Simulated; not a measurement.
**A small benchmark: atomisation enthalpy at 298 K**

10 molecules of light elements (H to F); the atomisation enthalpy at 298 K in kJ/mol, computed less measured. Shapes, held fixed at every level: PBE0-D4/def2-TZVP. Flexible molecules stand in one conformer, not always the lowest. Thermal terms are harmonic and unscaled (PBE0-D4/def2-TZVP); the spin-orbit lowering of the free atoms is taken from their spectra. Programs: an electronic-structure code. Measured values: Active Thermochemical Tables, CRC Handbook of Chemistry and Physics.

Levels: A = HF/def2-SVP; B = wB97M-V/def2-TZVPP; C = MP2/def2-SVP; D = CCSD(T)/def2-TZVPP.

```
                   molecule  from tabulated heats      A    B     C     D
              N2 (nitrogen)                   945   -483   +7   -42   -50
  HNC (hydrogen isocyanide)                  1215   -449  +13   -51   -48
            C2H2O (ethynol)                  2026   -665   +1   -54   -72
    C2HF3 (SMILES FC=C(F)F)                  2378   -773  +21   -22   -71
    C2H4O2 (methyl formate)                  3162   -962   +7   -91   -92
  C2HF5 (pentafluoroethane)                  3149  -1001  +27    -1   -86
        C3H6 (cyclopropane)                  3405   -829   +8  -112   -81
   C4H11N (tert-butylamine)                  5859  -1537  +12  -249  -145
        C6H10 (cyclohexene)                  6486  -1567   +8  -182  -159
C6H9N (2,5-dimethylpyrrole)                  6696  -1773  +23  -172  -189
```

Problem. Which level does best on this set, which worst, and which err to one side?

Solution. 
```
             level                    kind  mean error  mean absolute error  worst case
       HF/def2-SVP            Hartree–Fock     -1003.9               1003.9       C6H9N
wB97M-V/def2-TZVPP  range-separated hybrid       +12.7                 12.7       C2HF5
      MP2/def2-SVP     perturbation theory       -97.6                 97.6      C4H11N
CCSD(T)/def2-TZVPP   coupled cluster or CI       -99.3                 99.3       C6H9N
```

On this set wB97M-V/def2-TZVPP has the smallest mean absolute error and HF/def2-SVP the largest. HF/def2-SVP is too low in 10 of 10; wB97M-V/def2-TZVPP is too high in 10 of 10; MP2/def2-SVP is too low in 10 of 10; CCSD(T)/def2-TZVPP is too low in 10 of 10. The heats of C2HF5 come from older tables and can be uncertain by 10 kJ/mol or more. The tabulated value of C2HF3 is in doubt (older tables, estimates, or at odds with other calculations) and kept here. Over the 9 molecules whose values aren't doubted the mean absolute errors are A 1029.6; B 11.8; C 106.0; D 102.4. For HF/def2-SVP and CCSD(T)/def2-TZVPP the error grows with the size of the molecule. Hartree–Fock lacks correlation and underbinds. Correlated wave functions converge slowly with the basis. The set is small.

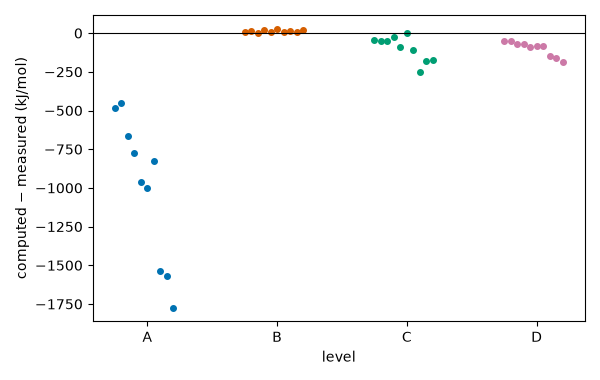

Errors of each level, one point a molecule.

Wall time of the runs: CCSD(T)/def2-SVP single point (9 runs, 3 to 16 atoms), 0.2 to 15 s each on 2 to 4 threads, plus one NVIDIA H100 GPU for 2 of the runs; wB97M-V/def2-TZVPP single point (9 runs, 3 to 16 atoms), 0.81 to 19 s each on 2 to 4 threads, plus one NVIDIA H100 GPU for 2 of the runs; CCSD(T)/def2-TZVPP single point (9 runs, 3 to 16 atoms), 0.5 s to 10 min each on 2 to 4 threads, plus one NVIDIA H100 GPU for 2 of the runs; PBE0-D4/def2-TZVP vibrational analysis (10 runs, 2 to 16 atoms), 2.1 s to 5.1 min each on 2 to 4 threads, plus one NVIDIA H100 GPU for 2 of the runs. They ran on 2 to 4 threads of various AMD EPYC and Arm Neoverse processors (where recorded), plus one NVIDIA H100 GPU for 8 of the runs. The times give a sense of scale, and aren't a controlled comparison. Some hosts and some GPUs were shared, so the times are rough. The program was a development build.
